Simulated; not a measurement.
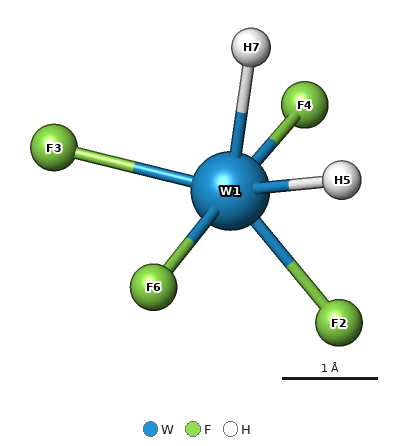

The input geometry (ball-and-stick view, seen at a tilt; atoms are numbered from 1 in the order of the input). Sticks mark near contacts. Bond lengths as drawn: F–W 1.82 to 1.94 Å and H–W 1.68 to 1.72 Å.

# Molecular dynamics of WH2F4 (part 1 of 3)

System: WH2F4.
Method: RKS B3LYP-D4/def2-SVP.

It belongs to a series of runs on one base structure; here: dynamics from the last frame of an earlier run. Figures and captions count atoms from 1; the log counts them from 0 in places.

Input file
```yaml
crystal:
  periodic: [false, false, false]
  atoms:
    - { symbol: W, position_ang: [0.199461, 0.033673, 0.192969] }
    - { symbol: F, position_ang: [-0.519414, 0.025442, 1.86994] }
    - { symbol: F, position_ang: [1.924309, -0.16058, -0.659575] }
    - { symbol: F, position_ang: [0.01149, 1.841725, 0.157375] }
    - { symbol: H, position_ang: [-1.413291, -0.521166, -0.027347] }
    - { symbol: F, position_ang: [0.386157, -1.898308, 0.284194] }
    - { symbol: H, position_ang: [-0.475203, 0.259496, -1.325544] }
basis:
  gaussian: { orbitals: def2-SVP }
hamiltonian:
  xc: b3lyp
  dispersion: d4
md:
  timestep: 0.25
  n_steps: 100
  ensemble: nve
  temperature: 200.0
  initial_velocities: maxwell_boltzmann
  seed: 275895
```

Command:
```bash
dft run input.yaml --threads 2 --pin off --max-ram 3072MiB --backend cpu --events-out ev --progress --plain --runs-dir out
```

The program's output
```
Engine: dft, aarch64-unknown-linux-gnu
Functional definition: B3LYP
  parameter a0 = 0.2
  parameter ax = 0.72
  parameter ac = 0.81
  exchange = (1 - a0 - ax)*slater_x + ax*b88_x + a0*exact_x
  correlation = (1 - ac)*vwn_rpa_c + ac*lyp_c
1018 factors; integrals over basis functions are off by at most 4.0e-4 eV
mean field evaluation 1: about -12711.7428 eV, gradient 7.2e1 eV
mean field evaluation 2: about -12596.1260 eV, gradient 2.7e2 eV
mean field evaluation 4: about -12720.6347 eV, gradient 2.0e1 eV
mean field evaluation 8: about -12721.2352 eV, gradient 6.3e-1 eV
mean field evaluation 16: about -12721.2989 eV, gradient 2.9e-4 eV
mean field -12721.29890474 eV, -467.4991119433 hartree, gradient 2.0e-5 eV, S^2 0.000000; 0 other end points of the search recorded, 0 dependent functions left out
the calculation of the forces begins
reference -12721.29920764 eV, -467.4991230745 hartree; 26, 26 occupied and 72, 72 virtual orbitals, 1018 factors
md step     0: t =     0.00 fs  T =   200.0 K  F+E_penalty+E_count = -12721.50336832 eV  E_kin = 0.129260 eV  conserved = -12721.37410832 eV  (32 SCF iters)
these checks for a lower state are left out or cut short: starts, cluster_reference, orbital_swaps, neighbouring_geometries, increment
1018 factors; integrals over basis functions are off by at most 4.0e-4 eV
mean field -12721.30327364 eV, -467.4992724974 hartree, gradient 2.1e-5 eV, S^2 0.000000; 0 other end points of the search recorded, 0 dependent functions left out
the calculation of the forces begins
reference -12721.30357656 eV, -467.4992836295 hartree; 26, 26 occupied and 72, 72 virtual orbitals, 1018 factors
md step     1: t =     0.25 fs  T =   206.7 K  F+E_penalty+E_count = -12721.50770935 eV  E_kin = 0.133603 eV  conserved = -12721.37410657 eV  (36 SCF iters, 5 dispersion substeps)
[... from here on the SCF iterations and repeated set-up lines of each step are left out, up to the last step ...]
md step     2: t =     0.50 fs  T =   214.2 K  F+E_penalty+E_count = -12721.51254303 eV  E_kin = 0.138438 eV  conserved = -12721.37410514 eV  (35 SCF iters, 5 dispersion substeps)
md step     3: t =     0.75 fs  T =   222.5 K  F+E_penalty+E_count = -12721.51789153 eV  E_kin = 0.143787 eV  conserved = -12721.37410411 eV  (35 SCF iters, 5 dispersion substeps)
md step     4: t =     1.00 fs  T =   231.6 K  F+E_penalty+E_count = -12721.52377079 eV  E_kin = 0.149667 eV  conserved = -12721.37410350 eV  (35 SCF iters, 5 dispersion substeps)
md step     5: t =     1.25 fs  T =   241.5 K  F+E_penalty+E_count = -12721.53018955 eV  E_kin = 0.156086 eV  conserved = -12721.37410349 eV  (36 SCF iters, 5 dispersion substeps)
md step     6: t =     1.50 fs  T =   252.3 K  F+E_penalty+E_count = -12721.53714805 eV  E_kin = 0.163044 eV  conserved = -12721.37410403 eV  (36 SCF iters, 5 dispersion substeps)
md step     7: t =     1.75 fs  T =   263.9 K  F+E_penalty+E_count = -12721.54463711 eV  E_kin = 0.170532 eV  conserved = -12721.37410485 eV  (35 SCF iters, 5 dispersion substeps)
md step     8: t =     2.00 fs  T =   276.2 K  F+E_penalty+E_count = -12721.55263864 eV  E_kin = 0.178532 eV  conserved = -12721.37410663 eV  (35 SCF iters, 5 dispersion substeps)
md step     9: t =     2.25 fs  T =   289.4 K  F+E_penalty+E_count = -12721.56112345 eV  E_kin = 0.187014 eV  conserved = -12721.37410922 eV  (35 SCF iters, 5 dispersion substeps)
md step    10: t =     2.50 fs  T =   303.2 K  F+E_penalty+E_count = -12721.57005167 eV  E_kin = 0.195939 eV  conserved = -12721.37411234 eV  (35 SCF iters, 5 dispersion substeps)
md step    11: t =     2.75 fs  T =   317.6 K  F+E_penalty+E_count = -12721.57937336 eV  E_kin = 0.205257 eV  conserved = -12721.37411610 eV  (35 SCF iters, 5 dispersion substeps)
md step    12: t =     3.00 fs  T =   332.5 K  F+E_penalty+E_count = -12721.58902801 eV  E_kin = 0.214908 eV  conserved = -12721.37412015 eV  (35 SCF iters, 5 dispersion substeps)
md step    13: t =     3.25 fs  T =   347.9 K  F+E_penalty+E_count = -12721.59894669 eV  E_kin = 0.224822 eV  conserved = -12721.37412504 eV  (34 SCF iters, 5 dispersion substeps)
md step    14: t =     3.50 fs  T =   363.5 K  F+E_penalty+E_count = -12721.60905117 eV  E_kin = 0.234921 eV  conserved = -12721.37413039 eV  (34 SCF iters, 5 dispersion substeps)
md step    15: t =     3.75 fs  T =   379.3 K  F+E_penalty+E_count = -12721.61925662 eV  E_kin = 0.245121 eV  conserved = -12721.37413607 eV  (36 SCF iters, 5 dispersion substeps)
md step    16: t =     4.00 fs  T =   395.1 K  F+E_penalty+E_count = -12721.62947307 eV  E_kin = 0.255331 eV  conserved = -12721.37414196 eV  (36 SCF iters, 5 dispersion substeps)
md step    17: t =     4.25 fs  T =   410.7 K  F+E_penalty+E_count = -12721.63960733 eV  E_kin = 0.265460 eV  conserved = -12721.37414779 eV  (36 SCF iters, 5 dispersion substeps)
md step    18: t =     4.50 fs  T =   426.1 K  F+E_penalty+E_count = -12721.64956595 eV  E_kin = 0.275412 eV  conserved = -12721.37415363 eV  (31 SCF iters, 5 dispersion substeps)
md step    19: t =     4.75 fs  T =   441.1 K  F+E_penalty+E_count = -12721.65925704 eV  E_kin = 0.285098 eV  conserved = -12721.37415920 eV  (36 SCF iters, 5 dispersion substeps)
md step    20: t =     5.00 fs  T =   455.6 K  F+E_penalty+E_count = -12721.66859354 eV  E_kin = 0.294429 eV  conserved = -12721.37416430 eV  (34 SCF iters, 5 dispersion substeps)
md step    21: t =     5.25 fs  T =   469.3 K  F+E_penalty+E_count = -12721.67749591 eV  E_kin = 0.303327 eV  conserved = -12721.37416878 eV  (35 SCF iters, 5 dispersion substeps)
md step    22: t =     5.50 fs  T =   482.3 K  F+E_penalty+E_count = -12721.68589487 eV  E_kin = 0.311722 eV  conserved = -12721.37417246 eV  (35 SCF iters, 5 dispersion substeps)
md step    23: t =     5.75 fs  T =   494.4 K  F+E_penalty+E_count = -12721.69373388 eV  E_kin = 0.319559 eV  conserved = -12721.37417521 eV  (34 SCF iters, 5 dispersion substeps)
md step    24: t =     6.00 fs  T =   505.6 K  F+E_penalty+E_count = -12721.70097128 eV  E_kin = 0.326794 eV  conserved = -12721.37417689 eV  (35 SCF iters, 5 dispersion substeps)
md step    25: t =     6.25 fs  T =   515.9 K  F+E_penalty+E_count = -12721.70758195 eV  E_kin = 0.333404 eV  conserved = -12721.37417750 eV  (34 SCF iters, 5 dispersion substeps)
md step    26: t =     6.50 fs  T =   525.1 K  F+E_penalty+E_count = -12721.71355812 eV  E_kin = 0.339381 eV  conserved = -12721.37417699 eV  (35 SCF iters, 5 dispersion substeps)
md step    27: t =     6.75 fs  T =   533.4 K  F+E_penalty+E_count = -12721.71890957 eV  E_kin = 0.344734 eV  conserved = -12721.37417542 eV  (35 SCF iters, 5 dispersion substeps)
md step    28: t =     7.00 fs  T =   540.8 K  F+E_penalty+E_count = -12721.72366285 eV  E_kin = 0.349490 eV  conserved = -12721.37417287 eV  (35 SCF iters, 5 dispersion substeps)
md step    29: t =     7.25 fs  T =   547.3 K  F+E_penalty+E_count = -12721.72785955 eV  E_kin = 0.353690 eV  conserved = -12721.37416953 eV  (34 SCF iters, 5 dispersion substeps)
md step    30: t =     7.50 fs  T =   553.0 K  F+E_penalty+E_count = -12721.73155363 eV  E_kin = 0.357388 eV  conserved = -12721.37416546 eV  (35 SCF iters, 7 dispersion substeps)
md step    31: t =     7.75 fs  T =   558.0 K  F+E_penalty+E_count = -12721.73480851 eV  E_kin = 0.360647 eV  conserved = -12721.37416119 eV  (34 SCF iters, 7 dispersion substeps)
md step    32: t =     8.00 fs  T =   562.5 K  F+E_penalty+E_count = -12721.73769229 eV  E_kin = 0.363535 eV  conserved = -12721.37415687 eV  (34 SCF iters, 7 dispersion substeps)
md step    33: t =     8.25 fs  T =   566.5 K  F+E_penalty+E_count = -12721.74027382 eV  E_kin = 0.366121 eV  conserved = -12721.37415278 eV  (35 SCF iters, 7 dispersion substeps)
md step    34: t =     8.50 fs  T =   570.1 K  F+E_penalty+E_count = -12721.74261807 eV  E_kin = 0.368469 eV  conserved = -12721.37414923 eV  (35 SCF iters, 7 dispersion substeps)
md step    35: t =     8.75 fs  T =   573.5 K  F+E_penalty+E_count = -12721.74478161 eV  E_kin = 0.370635 eV  conserved = -12721.37414634 eV  (35 SCF iters, 7 dispersion substeps)
md step    36: t =     9.00 fs  T =   576.6 K  F+E_penalty+E_count = -12721.74680926 eV  E_kin = 0.372665 eV  conserved = -12721.37414456 eV  (31 SCF iters, 7 dispersion substeps)
md step    37: t =     9.25 fs  T =   579.6 K  F+E_penalty+E_count = -12721.74873020 eV  E_kin = 0.374586 eV  conserved = -12721.37414378 eV  (34 SCF iters, 7 dispersion substeps)
md step    38: t =     9.50 fs  T =   582.4 K  F+E_penalty+E_count = -12721.75055664 eV  E_kin = 0.376413 eV  conserved = -12721.37414408 eV  (34 SCF iters, 7 dispersion substeps)
md step    39: t =     9.75 fs  T =   585.1 K  F+E_penalty+E_count = -12721.75228281 eV  E_kin = 0.378137 eV  conserved = -12721.37414556 eV  (34 SCF iters, 7 dispersion substeps)
md step    40: t =    10.00 fs  T =   587.6 K  F+E_penalty+E_count = -12721.75388496 eV  E_kin = 0.379737 eV  conserved = -12721.37414807 eV  (34 SCF iters, 7 dispersion substeps)
md step    41: t =    10.25 fs  T =   589.8 K  F+E_penalty+E_count = -12721.75532313 eV  E_kin = 0.381172 eV  conserved = -12721.37415145 eV  (34 SCF iters, 7 dispersion substeps)
md step    42: t =    10.50 fs  T =   591.7 K  F+E_penalty+E_count = -12721.75654359 eV  E_kin = 0.382388 eV  conserved = -12721.37415547 eV  (34 SCF iters, 7 dispersion substeps)
md step    43: t =    10.75 fs  T =   593.1 K  F+E_penalty+E_count = -12721.75748217 eV  E_kin = 0.383322 eV  conserved = -12721.37415989 eV  (34 SCF iters, 7 dispersion substeps)
md step    44: t =    11.00 fs  T =   594.0 K  F+E_penalty+E_count = -12721.75806816 eV  E_kin = 0.383904 eV  conserved = -12721.37416444 eV  (34 SCF iters, 7 dispersion substeps)
md step    45: t =    11.25 fs  T =   594.2 K  F+E_penalty+E_count = -12721.75822842 eV  E_kin = 0.384060 eV  conserved = -12721.37416887 eV  (34 SCF iters, 7 dispersion substeps)
md step    46: t =    11.50 fs  T =   593.7 K  F+E_penalty+E_count = -12721.75789152 eV  E_kin = 0.383719 eV  conserved = -12721.37417293 eV  (34 SCF iters, 7 dispersion substeps)
md step    47: t =    11.75 fs  T =   592.3 K  F+E_penalty+E_count = -12721.75699162 eV  E_kin = 0.382815 eV  conserved = -12721.37417649 eV  (34 SCF iters, 7 dispersion substeps)
md step    48: t =    12.00 fs  T =   590.0 K  F+E_penalty+E_count = -12721.75547167 eV  E_kin = 0.381292 eV  conserved = -12721.37417930 eV  (34 SCF iters, 7 dispersion substeps)
md step    49: t =    12.25 fs  T =   586.6 K  F+E_penalty+E_count = -12721.75328622 eV  E_kin = 0.379105 eV  conserved = -12721.37418116 eV  (34 SCF iters, 7 dispersion substeps)
md step    50: t =    12.50 fs  T =   582.1 K  F+E_penalty+E_count = -12721.75040361 eV  E_kin = 0.376222 eV  conserved = -12721.37418208 eV  (34 SCF iters, 7 dispersion substeps)
md step    51: t =    12.75 fs  T =   576.6 K  F+E_penalty+E_count = -12721.74680706 eV  E_kin = 0.372625 eV  conserved = -12721.37418202 eV  (34 SCF iters, 7 dispersion substeps)
md step    52: t =    13.00 fs  T =   569.9 K  F+E_penalty+E_count = -12721.74249526 eV  E_kin = 0.368314 eV  conserved = -12721.37418100 eV  (35 SCF iters, 7 dispersion substeps)
md step    53: t =    13.25 fs  T =   562.1 K  F+E_penalty+E_count = -12721.73748235 eV  E_kin = 0.363303 eV  conserved = -12721.37417905 eV  (34 SCF iters, 7 dispersion substeps)
md step    54: t =    13.50 fs  T =   553.3 K  F+E_penalty+E_count = -12721.73179726 eV  E_kin = 0.357621 eV  conserved = -12721.37417626 eV  (34 SCF iters, 7 dispersion substeps)
md step    55: t =    13.75 fs  T =   543.6 K  F+E_penalty+E_count = -12721.72548265 eV  E_kin = 0.351310 eV  conserved = -12721.37417270 eV  (32 SCF iters, 7 dispersion substeps)
md step    56: t =    14.00 fs  T =   532.9 K  F+E_penalty+E_count = -12721.71859374 eV  E_kin = 0.344425 eV  conserved = -12721.37416879 eV  (35 SCF iters, 7 dispersion substeps)
md step    57: t =    14.25 fs  T =   521.5 K  F+E_penalty+E_count = -12721.71119557 eV  E_kin = 0.337032 eV  conserved = -12721.37416405 eV  (35 SCF iters, 7 dispersion substeps)
md step    58: t =    14.50 fs  T =   509.4 K  F+E_penalty+E_count = -12721.70336280 eV  E_kin = 0.329204 eV  conserved = -12721.37415889 eV  (35 SCF iters, 7 dispersion substeps)
md step    59: t =    14.75 fs  T =   496.7 K  F+E_penalty+E_count = -12721.69517676 eV  E_kin = 0.321023 eV  conserved = -12721.37415344 eV  (35 SCF iters, 7 dispersion substeps)
md step    60: t =    15.00 fs  T =   483.6 K  F+E_penalty+E_count = -12721.68672373 eV  E_kin = 0.312576 eV  conserved = -12721.37414782 eV  (34 SCF iters, 7 dispersion substeps)
md step    61: t =    15.25 fs  T =   470.3 K  F+E_penalty+E_count = -12721.67809306 eV  E_kin = 0.303951 eV  conserved = -12721.37414213 eV  (35 SCF iters, 7 dispersion substeps)
md step    62: t =    15.50 fs  T =   456.8 K  F+E_penalty+E_count = -12721.66937534 eV  E_kin = 0.295239 eV  conserved = -12721.37413649 eV  (35 SCF iters, 7 dispersion substeps)
md step    63: t =    15.75 fs  T =   443.3 K  F+E_penalty+E_count = -12721.66066060 eV  E_kin = 0.286530 eV  conserved = -12721.37413099 eV  (34 SCF iters, 7 dispersion substeps)
md step    64: t =    16.00 fs  T =   430.0 K  F+E_penalty+E_count = -12721.65203668 eV  E_kin = 0.277911 eV  conserved = -12721.37412576 eV  (35 SCF iters, 7 dispersion substeps)
md step    65: t =    16.25 fs  T =   416.9 K  F+E_penalty+E_count = -12721.64358762 eV  E_kin = 0.269467 eV  conserved = -12721.37412092 eV  (36 SCF iters, 7 dispersion substeps)
md step    66: t =    16.50 fs  T =   404.3 K  F+E_penalty+E_count = -12721.63539203 eV  E_kin = 0.261276 eV  conserved = -12721.37411641 eV  (37 SCF iters, 7 dispersion substeps)
md step    67: t =    16.75 fs  T =   392.1 K  F+E_penalty+E_count = -12721.62752228 eV  E_kin = 0.253410 eV  conserved = -12721.37411252 eV  (37 SCF iters, 7 dispersion substeps)
md step    68: t =    17.00 fs  T =   380.5 K  F+E_penalty+E_count = -12721.62004250 eV  E_kin = 0.245933 eV  conserved = -12721.37410905 eV  (37 SCF iters, 7 dispersion substeps)
md step    69: t =    17.25 fs  T =   369.6 K  F+E_penalty+E_count = -12721.61300837 eV  E_kin = 0.238902 eV  conserved = -12721.37410618 eV  (36 SCF iters, 7 dispersion substeps)
md step    70: t =    17.50 fs  T =   359.5 K  F+E_penalty+E_count = -12721.60646575 eV  E_kin = 0.232362 eV  conserved = -12721.37410396 eV  (37 SCF iters, 7 dispersion substeps)
md step    71: t =    17.75 fs  T =   350.2 K  F+E_penalty+E_count = -12721.60045014 eV  E_kin = 0.226348 eV  conserved = -12721.37410242 eV  (36 SCF iters, 7 dispersion substeps)
md step    72: t =    18.00 fs  T =   341.8 K  F+E_penalty+E_count = -12721.59498618 eV  E_kin = 0.220885 eV  conserved = -12721.37410157 eV  (36 SCF iters, 7 dispersion substeps)
md step    73: t =    18.25 fs  T =   334.2 K  F+E_penalty+E_count = -12721.59008773 eV  E_kin = 0.215986 eV  conserved = -12721.37410172 eV  (31 SCF iters, 7 dispersion substeps)
md step    74: t =    18.50 fs  T =   327.5 K  F+E_penalty+E_count = -12721.58575667 eV  E_kin = 0.211654 eV  conserved = -12721.37410225 eV  (37 SCF iters, 7 dispersion substeps)
md step    75: t =    18.75 fs  T =   321.6 K  F+E_penalty+E_count = -12721.58198504 eV  E_kin = 0.207882 eV  conserved = -12721.37410342 eV  (37 SCF iters, 7 dispersion substeps)
md step    76: t =    19.00 fs  T =   316.6 K  F+E_penalty+E_count = -12721.57875438 eV  E_kin = 0.204649 eV  conserved = -12721.37410518 eV  (36 SCF iters, 7 dispersion substeps)
md step    77: t =    19.25 fs  T =   312.4 K  F+E_penalty+E_count = -12721.57603698 eV  E_kin = 0.201930 eV  conserved = -12721.37410746 eV  (35 SCF iters, 7 dispersion substeps)
md step    78: t =    19.50 fs  T =   309.0 K  F+E_penalty+E_count = -12721.57379707 eV  E_kin = 0.199687 eV  conserved = -12721.37411016 eV  (36 SCF iters, 7 dispersion substeps)
md step    79: t =    19.75 fs  T =   306.2 K  F+E_penalty+E_count = -12721.57199236 eV  E_kin = 0.197879 eV  conserved = -12721.37411316 eV  (35 SCF iters, 7 dispersion substeps)
md step    80: t =    20.00 fs  T =   304.0 K  F+E_penalty+E_count = -12721.57057587 eV  E_kin = 0.196460 eV  conserved = -12721.37411635 eV  (35 SCF iters, 7 dispersion substeps)
md step    81: t =    20.25 fs  T =   302.3 K  F+E_penalty+E_count = -12721.56949802 eV  E_kin = 0.195378 eV  conserved = -12721.37411958 eV  (35 SCF iters, 7 dispersion substeps)
md step    82: t =    20.50 fs  T =   301.1 K  F+E_penalty+E_count = -12721.56870893 eV  E_kin = 0.194586 eV  conserved = -12721.37412269 eV  (35 SCF iters, 7 dispersion substeps)
md step    83: t =    20.75 fs  T =   300.2 K  F+E_penalty+E_count = -12721.56816069 eV  E_kin = 0.194035 eV  conserved = -12721.37412540 eV  (34 SCF iters, 7 dispersion substeps)
md step    84: t =    21.00 fs  T =   299.7 K  F+E_penalty+E_count = -12721.56781042 eV  E_kin = 0.193683 eV  conserved = -12721.37412782 eV  (34 SCF iters, 7 dispersion substeps)
md step    85: t =    21.25 fs  T =   299.4 K  F+E_penalty+E_count = -12721.56762187 eV  E_kin = 0.193492 eV  conserved = -12721.37412966 eV  (34 SCF iters, 7 dispersion substeps)
md step    86: t =    21.50 fs  T =   299.3 K  F+E_penalty+E_count = -12721.56756820 eV  E_kin = 0.193437 eV  conserved = -12721.37413080 eV  (34 SCF iters, 7 dispersion substeps)
md step    87: t =    21.75 fs  T =   299.4 K  F+E_penalty+E_count = -12721.56763373 eV  E_kin = 0.193503 eV  conserved = -12721.37413116 eV  (34 SCF iters, 7 dispersion substeps)
md step    88: t =    22.00 fs  T =   299.7 K  F+E_penalty+E_count = -12721.56781536 eV  E_kin = 0.193685 eV  conserved = -12721.37413067 eV  (34 SCF iters, 7 dispersion substeps)
md step    89: t =    22.25 fs  T =   300.2 K  F+E_penalty+E_count = -12721.56812345 eV  E_kin = 0.193994 eV  conserved = -12721.37412932 eV  (34 SCF iters, 7 dispersion substeps)
md step    90: t =    22.50 fs  T =   300.9 K  F+E_penalty+E_count = -12721.56858186 eV  E_kin = 0.194455 eV  conserved = -12721.37412715 eV  (35 SCF iters, 7 dispersion substeps)
md step    91: t =    22.75 fs  T =   301.9 K  F+E_penalty+E_count = -12721.56922727 eV  E_kin = 0.195103 eV  conserved = -12721.37412425 eV  (31 SCF iters, 7 dispersion substeps)
md step    92: t =    23.00 fs  T =   303.2 K  F+E_penalty+E_count = -12721.57010763 eV  E_kin = 0.195987 eV  conserved = -12721.37412078 eV  (35 SCF iters, 7 dispersion substeps)
md step    93: t =    23.25 fs  T =   305.1 K  F+E_penalty+E_count = -12721.57127977 eV  E_kin = 0.197163 eV  conserved = -12721.37411692 eV  (34 SCF iters, 7 dispersion substeps)
md step    94: t =    23.50 fs  T =   307.4 K  F+E_penalty+E_count = -12721.57280620 eV  E_kin = 0.198693 eV  conserved = -12721.37411293 eV  (34 SCF iters, 7 dispersion substeps)
md step    95: t =    23.75 fs  T =   310.4 K  F+E_penalty+E_count = -12721.57475143 eV  E_kin = 0.200642 eV  conserved = -12721.37410905 eV  (35 SCF iters, 7 dispersion substeps)
md step    96: t =    24.00 fs  T =   314.2 K  F+E_penalty+E_count = -12721.57717760 eV  E_kin = 0.203072 eV  conserved = -12721.37410544 eV  (36 SCF iters, 7 dispersion substeps)
md step    97: t =    24.25 fs  T =   318.8 K  F+E_penalty+E_count = -12721.58014059 eV  E_kin = 0.206038 eV  conserved = -12721.37410247 eV  (36 SCF iters, 7 dispersion substeps)
md step    98: t =    24.50 fs  T =   324.3 K  F+E_penalty+E_count = -12721.58368562 eV  E_kin = 0.209585 eV  conserved = -12721.37410055 eV  (35 SCF iters, 7 dispersion substeps)
md step    99: t =    24.75 fs  T =   330.7 K  F+E_penalty+E_count = -12721.58784318 eV  E_kin = 0.213743 eV  conserved = -12721.37409972 eV  (35 SCF iters, 7 dispersion substeps)
these checks for a lower state are left out or cut short: starts, cluster_reference, orbital_swaps, neighbouring_geometries, increment
1018 factors; integrals over basis functions are off by at most 3.2e-4 eV
mean field -12721.38566992 eV, -467.5023005045 hartree, gradient 1.6e-5 eV, S^2 0.000000; 0 other end points of the search recorded, 0 dependent functions left out
the calculation of the forces begins
reference -12721.38597379 eV, -467.5023116715 hartree; 26, 26 occupied and 72, 72 virtual orbitals, 1018 factors
1018 factors; integrals over basis functions are off by at most 3.2e-4 eV
mean field evaluation 832: about -12721.3857 eV, gradient 9.3e-3 eV
mean field -12721.38566992 eV, -467.5023005045 hartree, gradient 1.6e-5 eV, S^2 0.000000; 1 other end points of the search recorded, 0 dependent functions left out
the calculation of the forces begins
reference -12721.38597379 eV, -467.5023116715 hartree; 26, 26 occupied and 72, 72 virtual orbitals, 1018 factors
md step   100: t =    25.00 fs  T =   338.1 K  F+E_penalty+E_count = -12721.59262643 eV  E_kin = 0.218526 eV  conserved = -12721.37410011 eV  (32 SCF iters, 7 dispersion substeps)
```

Cost: a run of the B3LYP-D4/def2-SVP dynamics calculation behind this (7 atoms in its input) took 7.9 min of wall time on 2 threads of Arm Neoverse N1, with a peak memory of 0.21 GiB. The host was shared with other jobs. The program was a development build.
